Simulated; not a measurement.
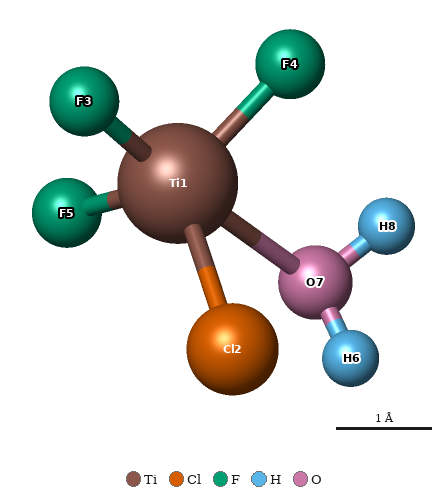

Figure 1. The starting structure (ball-and-stick view, seen at a tilt; atoms are numbered from 1 in the order of the input). Sticks mark near contacts. Bond lengths as drawn: Cl–Ti 2.24 Å, F–Ti 1.74 to 1.76 Å, H–O 0.97 Å and O–Ti 2.31 Å.

**Nudged elastic band of TiH$_{2}$ClOF$_{3}$**

TiH$_{2}$ClOF$_{3}$, computed with RKS B3LYP/def2-SVP.

It belongs to a series of runs on one base structure; here: band between the two ends. Figures and captions count atoms from 1; the log counts them from 0 in places.

### Input file
```yaml
crystal:
  periodic: [false, false, false]
  atoms:
    - { symbol: Ti, position_ang: [-0.369919, -0.548465, -0.551321] }
    - { symbol: Cl, position_ang: [1.844163, -0.870798, -0.718957] }
    - { symbol: F, position_ang: [-0.915101, -1.945138, -1.424648] }
    - { symbol: F, position_ang: [-1.175692, -0.856591, 0.98013] }
    - { symbol: F, position_ang: [-1.0436, 0.715064, -1.532621] }
    - { symbol: H, position_ang: [1.306562, 1.222058, 0.817943] }
    - { symbol: O, position_ang: [0.338556, 1.209975, 0.762718] }
    - { symbol: H, position_ang: [0.01513, 1.073796, 1.666756] }
basis:
  gaussian: { orbitals: def2-SVP }
hamiltonian:
  xc: b3lyp
neb:
  order_check: false
  images: 7
  f_tol: 0.05
  max_iterations: 60
  final_atoms:
    - { symbol: Ti, position_ang: [-0.90171682, -0.21608072, -0.35544955] }
    - { symbol: Cl, position_ang: [2.59886058, -1.02681003, 0.53052808] }
    - { symbol: F, position_ang: [-0.26368769, -0.86304031, -1.83759166] }
    - { symbol: F, position_ang: [-1.1658986, -1.4763169, 0.81477272] }
    - { symbol: F, position_ang: [-2.43576359, 0.5353467, -0.68025269] }
    - { symbol: H, position_ang: [1.92296889, 0.08232459, 0.57041285] }
    - { symbol: O, position_ang: [0.19471949, 1.03819082, 0.30069292] }
    - { symbol: H, position_ang: [0.05061674, 1.92628687, 0.65688733] }
  initial_path:
    images:
      - { positions_ang: [[-0.369919, -0.548465, -0.551321], [1.844163, -0.870798, -0.718957], [-0.915101, -1.945138, -1.424648], [-1.175692, -0.856591, 0.98013], [-1.0436, 0.715064, -1.532621], [1.306562, 1.222058, 0.817943], [0.338556, 1.209975, 0.762718], [0.01513, 1.073796, 1.666756]] }
      - { positions_ang: [[-0.46265689, -0.54303509, -0.5361775], [1.90046033, -0.88238705, -0.5359548], [-0.79996096, -1.8486938, -1.51819927], [-1.22378785, -0.96568254, 0.95588632], [-1.21100305, 0.70858226, -1.43808798], [1.35104332, 1.08227712, 0.73846524], [0.36145925, 1.24933198, 0.71182074], [0.08454484, 1.19950812, 1.62224726]] }
      - { positions_ang: [[-0.55539478, -0.53760518, -0.521034], [1.95675766, -0.89397609, -0.35295261], [-0.68482091, -1.75224959, -1.61175054], [-1.2718837, -1.07477409, 0.93164264], [-1.37840609, 0.70210051, -1.34355495], [1.39552464, 0.94249623, 0.65898747], [0.3843625, 1.28868897, 0.66092347], [0.15395967, 1.32522023, 1.57773852]] }
      - { positions_ang: [[-0.64813266, -0.53217527, -0.5058905], [2.013055, -0.90556514, -0.16995041], [-0.56968087, -1.65580539, -1.70530182], [-1.31997954, -1.18386563, 0.90739896], [-1.54580914, 0.69561877, -1.24902193], [1.44000596, 0.80271535, 0.57950971], [0.40726575, 1.32804595, 0.61002621], [0.22337451, 1.45093235, 1.53322978]] }
      - { positions_ang: [[-0.74087055, -0.52674536, -0.490747], [2.06935233, -0.91715419, 0.01305178], [-0.45454082, -1.55936118, -1.79885309], [-1.36807539, -1.29295717, 0.88315527], [-1.71321219, 0.68913703, -1.1544889], [1.48448729, 0.66293447, 0.50003194], [0.430169, 1.36740294, 0.55912894], [0.29278934, 1.57664447, 1.48872105]] }
      - { positions_ang: [[-0.78108212, -0.4490792, -0.45692264], [2.20172939, -0.94456815, 0.14242086], [-0.40682754, -1.38528096, -1.80853773], [-1.31753119, -1.3387971, 0.86605964], [-1.89385004, 0.65068945, -1.03592985], [1.59410769, 0.517782, 0.51762717], [0.37130662, 1.28509991, 0.49451994], [0.23224619, 1.66405507, 1.28076262]] }
      - { positions_ang: [[-0.82129369, -0.37141304, -0.42309827], [2.33410645, -0.97198211, 0.27178993], [-0.35911426, -1.21120075, -1.81822238], [-1.266987, -1.38463704, 0.848964], [-2.07448789, 0.61224186, -0.91737079], [1.70372809, 0.37262953, 0.5352224], [0.31244425, 1.20279688, 0.42991093], [0.17170304, 1.75146567, 1.07280419]] }
      - { positions_ang: [[-0.86150525, -0.29374688, -0.38927391], [2.46648352, -0.99939607, 0.401159], [-0.31140097, -1.03712053, -1.82790702], [-1.2164428, -1.43047697, 0.83186836], [-2.25512574, 0.57379428, -0.79881174], [1.81334849, 0.22747706, 0.55281762], [0.25358187, 1.12049385, 0.36530193], [0.11115989, 1.83887627, 0.86484576]] }
      - { positions_ang: [[-0.90171682, -0.21608072, -0.35544955], [2.59886058, -1.02681003, 0.53052808], [-0.26368769, -0.86304031, -1.83759166], [-1.1658986, -1.4763169, 0.81477272], [-2.43576359, 0.5353467, -0.68025269], [1.92296889, 0.08232459, 0.57041285], [0.19471949, 1.03819082, 0.30069292], [0.05061674, 1.92628687, 0.65688733]] }
```

Run as:
```bash
dft run input.yaml --threads 2 --pin off --max-ram 3072MiB --backend cpu --events-out ev --progress --plain --runs-dir out
```

### Log
```
Engine: dft, aarch64-unknown-linux-gnu
Functional definition: B3LYP
  parameter a0 = 0.2
  parameter ax = 0.72
  parameter ac = 0.81
  exchange = (1 - a0 - ax)*slater_x + ax*b88_x + a0*exact_x
  correlation = (1 - ac)*vwn_rpa_c + ac*lyp_c
1236 factors; integrals over basis functions are off by at most 5.1e-4 eV
mean field evaluation 1: about -45851.1213 eV, gradient 7.9e1 eV
mean field evaluation 2: about -45588.0585 eV, gradient 4.3e2 eV
mean field evaluation 4: about -45860.6430 eV, gradient 2.9e1 eV
mean field evaluation 8: about -45862.1843 eV, gradient 2.5e-1 eV
mean field evaluation 16: about -45862.2269 eV, gradient 1.1e-4 eV
mean field -45862.22693315 eV, -1685.4057532592 hartree, gradient 2.4e-5 eV, S^2 0.000000; 0 other end points of the search recorded, 0 dependent functions left out
the calculation of the forces begins
reference -45862.22728891 eV, -1685.4057663332 hartree; 38, 38 occupied and 77, 77 virtual orbitals, 1236 factors
1240 factors; integrals over basis functions are off by at most 7.5e-4 eV
mean field evaluation 32: about -45861.6693 eV, gradient 5.2e-3 eV
mean field -45861.66928880 eV, -1685.3852602075 hartree, gradient 1.2e-5 eV, S^2 0.000000; 0 other end points of the search recorded, 0 dependent functions left out
[... from here on the field's lines of each further geometry are left out, up to the last ...]
NEB iter   1: max|band force component| = 7.574e0 eV/Å  barrier→ = 2.4613 eV  barrier← = 1.9036 eV  Δτ_max = 0.2000 Å  (275 SCF iters)
NEB iter   2: max|band force component| = 2.405e0 eV/Å  barrier→ = 1.1091 eV  barrier← = 0.5515 eV  Δτ_max = 0.2000 Å  (264 SCF iters)
NEB iter   3: max|band force component| = 3.041e0 eV/Å  barrier→ = 1.0101 eV  barrier← = 0.4524 eV  Δτ_max = 0.0996 Å  (246 SCF iters)
NEB iter   4: max|band force component| = 7.104e-1 eV/Å  barrier→ = 0.9659 eV  barrier← = 0.4083 eV  Δτ_max = 0.1119 Å  (238 SCF iters)
NEB iter   5: max|band force component| = 7.647e-1 eV/Å  barrier→ = 0.9459 eV  barrier← = 0.3883 eV  Δτ_max = 0.0573 Å  (238 SCF iters)
NEB iter   6: max|band force component| = 4.898e-1 eV/Å  barrier→ = 0.8947 eV  barrier← = 0.3371 eV  CI = image 5  Δτ_max = 0.0572 Å  (242 SCF iters)
NEB iter   7: max|band force component| = 3.644e-1 eV/Å  barrier→ = 0.9370 eV  barrier← = 0.3794 eV  CI = image 5  Δτ_max = 0.1146 Å  (240 SCF iters)
NEB iter   8: max|band force component| = 2.375e-1 eV/Å  barrier→ = 0.9177 eV  barrier← = 0.3600 eV  CI = image 5  Δτ_max = 0.1143 Å  (236 SCF iters)
NEB iter   9: max|band force component| = 1.992e-1 eV/Å  barrier→ = 0.8950 eV  barrier← = 0.3374 eV  CI = image 5  Δτ_max = 0.1145 Å  (235 SCF iters)
NEB iter  10: max|band force component| = 1.701e-1 eV/Å  barrier→ = 0.8810 eV  barrier← = 0.3233 eV  CI = image 5  Δτ_max = 0.1148 Å  (237 SCF iters)
NEB iter  11: max|band force component| = 1.556e-1 eV/Å  barrier→ = 0.8732 eV  barrier← = 0.3155 eV  CI = image 5  Δτ_max = 0.1144 Å  (237 SCF iters)
NEB iter  12: max|band force component| = 2.648e-1 eV/Å  barrier→ = 0.8714 eV  barrier← = 0.3137 eV  CI = image 5  Δτ_max = 0.0571 Å  (237 SCF iters)
NEB iter  13: max|band force component| = 2.610e-1 eV/Å  barrier→ = 0.8707 eV  barrier← = 0.3131 eV  CI = image 5  Δτ_max = 0.0287 Å  (241 SCF iters)
NEB iter  14: max|band force component| = 1.393e-1 eV/Å  barrier→ = 0.8705 eV  barrier← = 0.3128 eV  CI = image 5  Δτ_max = 0.0579 Å  (244 SCF iters)
NEB iter  15: max|band force component| = 5.912e-2 eV/Å  barrier→ = 0.8703 eV  barrier← = 0.3126 eV  CI = image 5  Δτ_max = 0.1122 Å  (233 SCF iters)
NEB iter  16: max|band force component| = 1.566e-1 eV/Å  barrier→ = 0.8701 eV  barrier← = 0.3125 eV  CI = image 5  Δτ_max = 0.0571 Å  (236 SCF iters)
the calculation of the forces begins
reference -45861.65081103 eV, -1685.3845811621 hartree; 38, 38 occupied and 77, 77 virtual orbitals, 1238 factors
1238 factors; integrals over basis functions are off by at most 1.2e-3 eV
mean field evaluation 1088: about -45861.3570 eV, gradient 3.0e-5 eV
mean field -45861.35699892 eV, -1685.3737837661 hartree, gradient 1.5e-5 eV, S^2 0.000000; 1 other end points of the search recorded, 0 dependent functions left out
the calculation of the forces begins
reference -45861.35735374 eV, -1685.3737968054 hartree; 38, 38 occupied and 77, 77 virtual orbitals, 1238 factors
NEB iter  17: max|band force component| = 2.736e-2 eV/Å  barrier→ = 0.8699 eV  barrier← = 0.3123 eV  CI = image 5  Δτ_max = 0.0000 Å  (454 SCF iters)
```

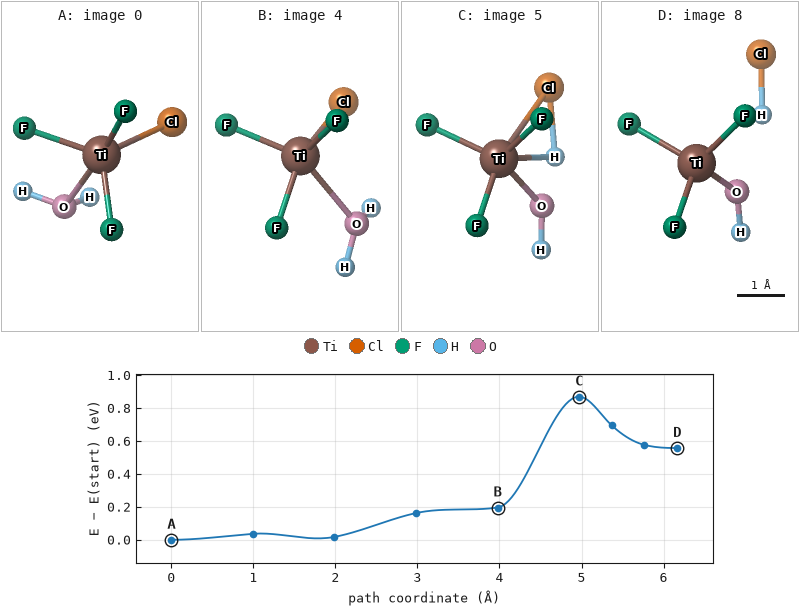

Figure 2. Images of the last band (counted from 0; ball-and-stick, seen at a tilt) above the energy along the path; the line is a cubic interpolation that uses the forces. The highest image is number 5, 0.870 eV above the start and 0.312 eV above the end (the climbing image); the end lies 0.558 eV above the start. The path is 6.17 Å long. The band converged in 17 iterations.

```
Total energy: -45861.35735374 eV, -1685.3737968054 hartree
Atom 0 at    -0.575600    -0.385167    -0.318174 Å, force     0.000516     0.002712    -0.000453 eV/Å
Atom 1 at     1.937773    -1.056094     0.424110 Å, force     0.001089    -0.000806    -0.001842 eV/Å
Atom 2 at    -0.269210    -0.957955    -1.923318 Å, force    -0.000236    -0.000464    -0.003120 eV/Å
Atom 3 at    -1.188025    -1.616376     0.735460 Å, force     0.000471     0.000824     0.003747 eV/Å
Atom 4 at    -1.987029     0.604921    -0.536724 Å, force     0.000804     0.000857    -0.002125 eV/Å
Atom 5 at     1.461140     0.349118     0.596951 Å, force     0.000933    -0.000860    -0.001488 eV/Å
Atom 6 at     0.448513     1.091712     0.360906 Å, force     0.000145    -0.003339     0.010052 eV/Å
Atom 7 at     0.172536     1.969742     0.660789 Å, force    -0.003721     0.001076    -0.004771 eV/Å
Dipole moment:    -0.017808     0.642875     0.216382 e Å
this run last wrote the band of iteration 17 to [file]
```

### The last band as extended XYZ (Å, eV, eV/Å)
```
8
Properties=species:S:1:pos:R:3:forces:R:3 image=0 energy=-45862.22693
Ti   -0.3699   -0.5485   -0.5513    0.0003   0.0105   0.0256
Cl    1.8442   -0.8708   -0.7190   -0.0062   0.0029  -0.0022
F    -0.9151   -1.9451   -1.4246   -0.0008   0.0001  -0.0005
F    -1.1757   -0.8566    0.9801   -0.0012  -0.0098  -0.0099
F    -1.0436    0.7151   -1.5326    0.0025  -0.0024  -0.0072
H     1.3066    1.2221    0.8179    0.0064   0.0027  -0.0099
O     0.3386    1.2100    0.7627    0.0076  -0.0048   0.0117
H     0.0151    1.0738    1.6668   -0.0087   0.0008  -0.0076
8
Properties=species:S:1:pos:R:3:forces:R:3 image=1 energy=-45862.19047
Ti   -0.3419   -0.5937   -0.5455    0.0136  -0.0020  -0.0065
Cl    1.8545   -0.9386   -0.7988    0.0006   0.0031  -0.0068
F    -0.9387   -1.8669   -1.5637   -0.0073  -0.0089   0.0056
F    -1.0068   -1.0960    0.9892   -0.0036   0.0151   0.0092
F    -1.1762    0.7558   -1.2736    0.0037   0.0028  -0.0171
H     1.2644    0.9468    1.2268   -0.0043   0.0037   0.0072
O     0.4786    1.1507    0.6994   -0.0031   0.0026  -0.0245
H    -0.1337    1.6419    1.2662    0.0003  -0.0165   0.0329
8
Properties=species:S:1:pos:R:3:forces:R:3 image=2 energy=-45862.20934
Ti   -0.3781   -0.6267   -0.4251    0.0280   0.0121  -0.0309
Cl    1.8483   -0.9703   -0.5445   -0.0105   0.0288  -0.0381
F    -0.8279   -1.6342   -1.7635   -0.0326  -0.0381   0.0267
F    -1.1446   -1.4272    0.9067    0.0106   0.0213   0.0249
F    -1.2131    0.8342   -0.9452    0.0333   0.0109  -0.0523
H     1.3291    1.0167    1.0019   -0.0186  -0.0079   0.0308
O     0.3600    0.9728    1.0325   -0.0060  -0.0161   0.0159
H     0.0265    1.8346    0.7372   -0.0043  -0.0110   0.0230
8
Properties=species:S:1:pos:R:3:forces:R:3 image=3 energy=-45862.06447
Ti   -0.4029   -0.6187   -0.3450   -0.0202   0.0164  -0.0128
Cl    1.7863   -1.2447   -0.0794    0.0216   0.0082  -0.0454
F    -0.5767   -1.2780   -1.9389   -0.0179  -0.0347   0.0045
F    -1.2579   -1.6577    0.7412    0.0073   0.0250   0.0217
F    -1.5162    0.7430   -0.5860    0.0256   0.0022  -0.0457
H     1.4242    1.0782    0.8390    0.0016   0.0158   0.0174
O     0.4575    1.0487    0.7659   -0.0213  -0.0306   0.0647
H     0.0858    1.9291    0.6031    0.0033  -0.0024  -0.0045
8
Properties=species:S:1:pos:R:3:forces:R:3 image=4 energy=-45862.03081
Ti   -0.4388   -0.6066   -0.2922    0.0232  -0.0360   0.0085
Cl    1.6465   -1.3367    0.4201   -0.0564  -0.0583   0.0062
F    -0.3713   -0.9879   -1.9766   -0.0137  -0.0081  -0.0225
F    -1.3321   -1.8349    0.5407   -0.0255  -0.0452  -0.0301
F    -1.7068    0.6297   -0.2462    0.0499   0.0022   0.0552
H     1.4414    0.9875    0.7043    0.0067   0.1234   0.0279
O     0.6105    1.1901    0.2400    0.0250   0.0241  -0.0398
H     0.1506    1.9587    0.6099   -0.0091  -0.0022  -0.0055
8
Properties=species:S:1:pos:R:3:forces:R:3 image=5 energy=-45861.35700
Ti   -0.5756   -0.3852   -0.3182    0.0005   0.0027  -0.0005
Cl    1.9378   -1.0561    0.4241    0.0011  -0.0008  -0.0018
F    -0.2692   -0.9580   -1.9233   -0.0002  -0.0005  -0.0031
F    -1.1880   -1.6164    0.7355    0.0005   0.0008   0.0037
F    -1.9870    0.6049   -0.5367    0.0008   0.0009  -0.0021
H     1.4611    0.3491    0.5970    0.0009  -0.0009  -0.0015
O     0.4485    1.0917    0.3609    0.0001  -0.0033   0.0101
H     0.1725    1.9697    0.6608   -0.0037   0.0011  -0.0048
8
Properties=species:S:1:pos:R:3:forces:R:3 image=6 energy=-45861.53208
Ti   -0.6612   -0.2978   -0.3189   -0.1045   0.1082  -0.0091
Cl    2.0867   -1.0630    0.4288    0.1652  -0.0626   0.0309
F    -0.2343   -0.8946   -1.8970    0.0442   0.0734   0.0309
F    -1.1188   -1.5769    0.7695    0.0412   0.0719   0.0398
F    -2.1407    0.5654   -0.5691   -0.1749  -0.0087  -0.0654
H     1.6598    0.1903    0.6035    0.2314  -0.1997   0.0232
O     0.3370    1.0945    0.3530   -0.1064   0.0025  -0.0025
H     0.0718    1.9819    0.6302   -0.0962   0.0152  -0.0477
8
Properties=species:S:1:pos:R:3:forces:R:3 image=7 energy=-45861.65046
Ti   -0.7825   -0.2366   -0.3373   -0.0477   0.0265  -0.0076
Cl    2.2999   -1.1002    0.4589    0.0725  -0.0196   0.0132
F    -0.2107   -0.8440   -1.8642    0.0125   0.0262   0.0036
F    -1.0874   -1.5083    0.8114    0.0035   0.0214   0.0135
F    -2.3166    0.5177   -0.6351   -0.0587  -0.0044  -0.0195
H     1.8286    0.1086    0.5984    0.0651  -0.0513   0.0082
O     0.2456    1.0881    0.3255   -0.0258   0.0014   0.0101
H     0.0232    1.9745    0.6424   -0.0215  -0.0002  -0.0215
8
Properties=species:S:1:pos:R:3:forces:R:3 image=8 energy=-45861.66929
Ti   -0.9017   -0.2161   -0.3554   -0.0103  -0.0009   0.0008
Cl    2.5989   -1.0268    0.5305   -0.0037   0.0080   0.0008
F    -0.2637   -0.8630   -1.8376   -0.0056   0.0023  -0.0004
F    -1.1659   -1.4763    0.8148    0.0003   0.0064  -0.0054
F    -2.4358    0.5353   -0.6803    0.0177  -0.0079   0.0028
H     1.9230    0.0823    0.5704    0.0047  -0.0082   0.0002
O     0.1947    1.0382    0.3007   -0.0067   0.0194   0.0126
H     0.0506    1.9263    0.6569    0.0035  -0.0190  -0.0115
```

### Key numbers

- outcome: converged
- highest image above the start: 0.870 eV
- highest image above the end: 0.312 eV
- hardware: 2 threads of Arm Neoverse V2, 24 GiB of memory available, shared host
- wall time: 8.4 min (CPU time 16 min)
- peak memory: 0.3 GiB

### Remarks

Whether the highest image is a saddle point, and of what order, was not checked.
